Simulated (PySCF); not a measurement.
## Two runs on C2O4Ra

System: C2O4Ra (Ra(ox)).
Method of the first run: RKS wB97X, Ra CRENBL with ECP78, O def2-SVP, C def2-SVP; non-relativistic Hamiltonian with a scalar-relativistic core potential; density fitting (PySCF 2.14.0).

Text and figures count atoms from 1; the logs count them from 0 in places.

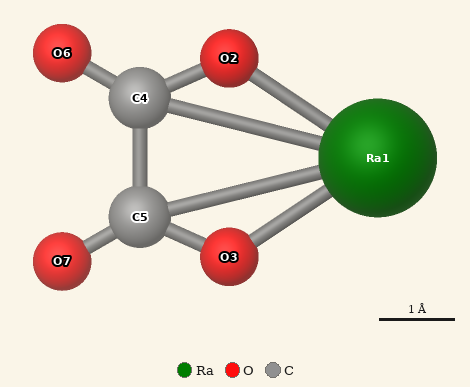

**Figure 1.** The structure as given in the input (ball-and-stick view, seen on its broad side; atoms are numbered from 1 in the order of the input). Sticks mark near contacts. Bond lengths as drawn: C–C 1.59 Å, C–O 1.20 to 1.31 Å, C–Ra 3.29 Å and O–Ra 2.39 Å.

Input, the first run:
```python
mol = gto.M(atom='''
Ra     0.00000     0.00000    -0.59472
O      1.32755    -0.00000     1.39587
O     -1.32755     0.00000     1.39587
C      0.79322    -0.00000     2.59673
C     -0.79322     0.00000     2.59673
O      1.39416    -0.00000     3.63918
O     -1.39416     0.00000     3.63918''',
    basis={'Ra': 'CRENBL', 'O': 'def2-SVP', 'C': 'def2-SVP'},
    ecp={'Ra': 'CRENBL'},
    charge=0, spin=0)
mf = dft.RKS(mol, xc='WB97X')
mf.grids.atom_grid = (75, 302)  # f atoms: at least (60, 302), unpruned
mf = mf.density_fit()  # Ra AutoAux, O def2-universal-JKFIT, C def2-universal-JKFIT
mf.conv_tol = 1e-08; mf.max_cycle = 55
mf.kernel(dm0)
```

The script is an equivalent of the set-up of the self-consistent field. The run itself was carried out by a driver, which started from the orbitals of the step before it where there was one and computed the further properties.

Command:
```bash
OMP_NUM_THREADS=2 python <driver script>
```

Hardware: 2 threads of Arm Neoverse V1, 24 GiB of memory available, shared host.

Output (the first run):
```
init E= -400.916640468407
  HOMO = -0.293465162098904  LUMO = -0.0272140289266432  gap/eV = 7.24506
cycle= 1 E= -400.918969977094  delta_E= -0.00233  |g|= 0.0422  |ddm|= 0.58
  HOMO = -0.286809257457804  LUMO = -0.0287433913189012  gap/eV = 7.02233
cycle= 2 E= -400.919047961854  delta_E= -7.8e-05  |g|= 0.0429  |ddm|= 0.137
  HOMO = -0.289077493042409  LUMO = -0.0284748103783805  gap/eV = 7.09136
cycle= 3 E= -400.919385198489  delta_E= -0.000337  |g|= 0.00545  |ddm|= 0.0643
  HOMO = -0.28948417045283  LUMO = -0.0282697318196909  gap/eV = 7.10801
cycle= 4 E= -400.919395844449  delta_E= -1.06e-05  |g|= 0.00251  |ddm|= 0.0241
  HOMO = -0.28914112955183  LUMO = -0.0283045942180387  gap/eV = 7.09772
cycle= 5 E= -400.919397357722  delta_E= -1.51e-06  |g|= 0.00088  |ddm|= 0.00484
  HOMO = -0.289079182099268  LUMO = -0.0283059469665226  gap/eV = 7.09600
cycle= 6 E= -400.919397570325  delta_E= -2.13e-07  |g|= 0.00017  |ddm|= 0.00246
  HOMO = -0.289107505627623  LUMO = -0.0282986506578098  gap/eV = 7.09697
cycle= 7 E= -400.919397609444  delta_E= -3.91e-08  |g|= 4.81e-05  |ddm|= 0.00168
  HOMO = -0.28910746982157  LUMO = -0.0282944491228783  gap/eV = 7.09708
cycle= 8 E= -400.919397611847  delta_E= -2.4e-09  |g|= 1.01e-05  |ddm|= 0.000451
  HOMO = -0.289108684715728  LUMO = -0.0282948395708829  gap/eV = 7.09711
Extra cycle  E= -400.919397611949  delta_E= -1.02e-10  |g|= 4.6e-06  |ddm|= 8.31e-05
converged SCF energy = -400.919397611949
```

The second run used a changed input.

The two runs side by side:

```csv
quantity,the first run,the second run
outcome,converged,converged
total energy (hartree),−400.919398,−400.928293
HOMO (eV),−7.87,−4.12
LUMO (eV),−0.77,−2.84
dipole moment (D),17.15,14.74
largest force (eV/Å),0.217,1.512
SCF iterations,8,8
basis functions,124,124
wall time (shared host),8.3 s,6.7 s
```

What was changed in the input?

The change (lines with − go, lines with + come):
```diff
-mf = dft.RKS(mol, xc='WB97X')
+mf = dft.RKS(mol, xc='BLYP')
```

The total energies belong to different methods, so their difference says nothing on which is more stable or more accurate. The largest force goes from 0.217 to 1.512 eV/Å. The HOMO goes from −7.87 to −4.12 eV. The LUMO goes from −0.77 to −2.84 eV. The dipole moment goes from 17.15 to 14.74 D. The functional changes from WB97X to BLYP. Exact exchange removes part of the self-interaction error of semilocal functionals, which pushes filled and empty levels apart. The number of SCF iterations is the same.

Output (the second run):
```
init E= -400.919187227782
  HOMO = -0.142735096100018  LUMO = -0.106775606058882  gap/eV = 0.97851
cycle= 1 E= -400.925884772088  delta_E= -0.0067  |g|= 0.0735  |ddm|= 2.13
  HOMO = -0.167838174711016  LUMO = -0.0987176858750161  gap/eV = 1.88086
cycle= 2 E= -400.918135548105  delta_E= 0.00775  |g|= 0.202  |ddm|= 1.74
  HOMO = -0.154668023380313  LUMO = -0.102285483323215  gap/eV = 1.42540
cycle= 3 E= -400.927893220495  delta_E= -0.00976  |g|= 0.0304  |ddm|= 0.631
  HOMO = -0.151422651997094  LUMO = -0.104129083184802  gap/eV = 1.28692
cycle= 4 E= -400.928129237405  delta_E= -0.000236  |g|= 0.0281  |ddm|= 0.299
  HOMO = -0.151095453994616  LUMO = -0.104567098290111  gap/eV = 1.26610
cycle= 5 E= -400.928280656968  delta_E= -0.000151  |g|= 0.00718  |ddm|= 0.0436
  HOMO = -0.151592794216153  LUMO = -0.104388557140062  gap/eV = 1.28449
cycle= 6 E= -400.92829186954  delta_E= -1.12e-05  |g|= 0.00143  |ddm|= 0.025
  HOMO = -0.151350510684575  LUMO = -0.104380102116846  gap/eV = 1.27813
cycle= 7 E= -400.92829258966  delta_E= -7.2e-07  |g|= 0.000136  |ddm|= 0.0118
  HOMO = -0.151357535308363  LUMO = -0.104372525040198  gap/eV = 1.27853
cycle= 8 E= -400.928292595641  delta_E= -5.98e-09  |g|= 5.02e-05  |ddm|= 0.000863
  HOMO = -0.151359471891202  LUMO = -0.104373932401188  gap/eV = 1.27854
Extra cycle  E= -400.928292591202  delta_E= 4.44e-09  |g|= 0.000155  |ddm|= 0.000472
converged SCF energy = -400.928292591202
```
